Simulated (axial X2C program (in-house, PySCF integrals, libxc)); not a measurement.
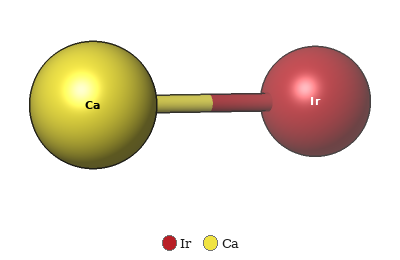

Fig. 1: The molecule at the reference distance of 2.704 Å.

## IrCa: relativistic diatomic calculation

- system: IrCa, single determinant with M_S = 3/2 and |Λ| = 2.
- method: r2SCAN, spin-free X2C-1e, Ir dyall-cv3z, Ca dyall-cv3z (cores contracted) (axial X2C program (in-house, PySCF integrals, libxc))

Input file:
```
{"zs": [77, 20], "q": 0, "bas": ["dyall-cv3z", "dyall-cv3z"], "levels": ["PBE0", "HF", "r2SCAN"], "cc": true, "r0": 2.93, "thr": -1.0, "nmax": 90, "npts": 10, "nst": 2, "ntry": 6}
```

The line is the task of a batch: nuclear charges, charge, bases, the levels to run, a first guess of the distance and further settings. This report covers r2SCAN without spin-orbit coupling. The log is that of the reference distance 2.704 Å.

Hardware: 1 thread of Arm Neoverse V1, 24 GiB of memory available, shared host.

Launched within a batch (the task file carries these settings):
```bash
python <driver script> task.json out
```

Log:
```
spin-free X2C-1e  r2SCAN
basis functions 283  fitting functions 1223  grid points 5804
iter        total energy     max residual
   1     -18510.278005514     3.91e-01
   2     -18510.283446214     7.88e-03
   3     -18510.283827367     3.00e-02
   4     -18510.283834821     3.66e-03
   5     -18510.283893462     7.45e-03
   6     -18510.283896561     1.08e-03
   7     -18510.283900180     1.36e-03
   8     -18510.283900362     5.11e-04
   9     -18510.283900429     2.01e-04
  10     -18510.283900437     9.65e-05
  11     -18510.283900438     2.59e-05
  12     -18510.283900438     1.49e-05
converged
one-electron -25986.62517075  Coulomb 7564.44532182  exact exchange 0.00000000  xc functional -389.48456365  nuclear repulsion 301.38051214
```

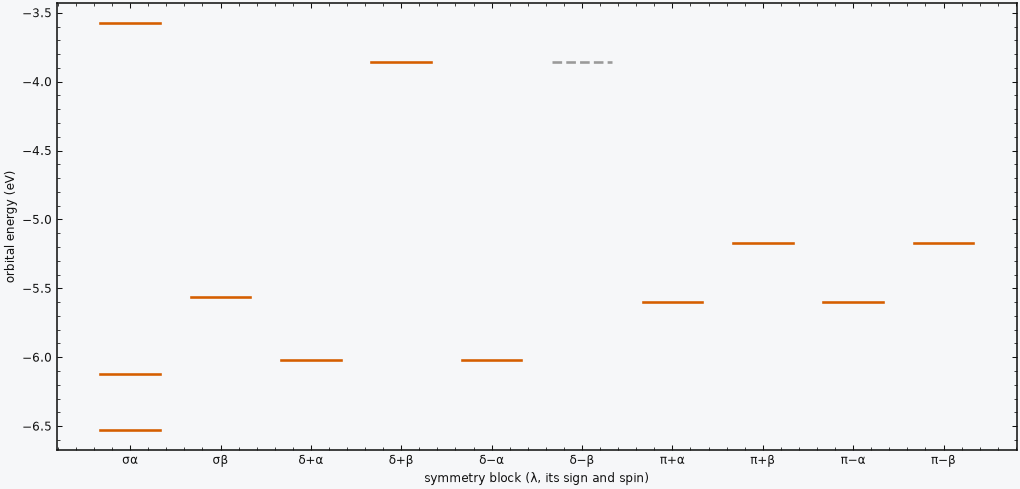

Fig. 2: Orbital energies near the frontier at 2.70 Å, filled (solid) and empty (dashed); a label such as π−α means λ = −1 and α spin. The highest filled orbital (σα; 50 % Ca s, 28 % Ca p) lies at −3.58 eV, the lowest empty one (δ−β; 98 % Ir d) at −3.86 eV.

What the run reported:

| quantity | value |
| --- | --- |
| outcome | not converged in a step after the SCF shown |
| largest ⟨S²⟩ along the curve | 3.78 |
| wall time | 18 s |
| peak memory | 0.84 GiB |

Diagnosis:

The SCF whose log is shown converged, but a later step did not. The run therefore gave no full result.
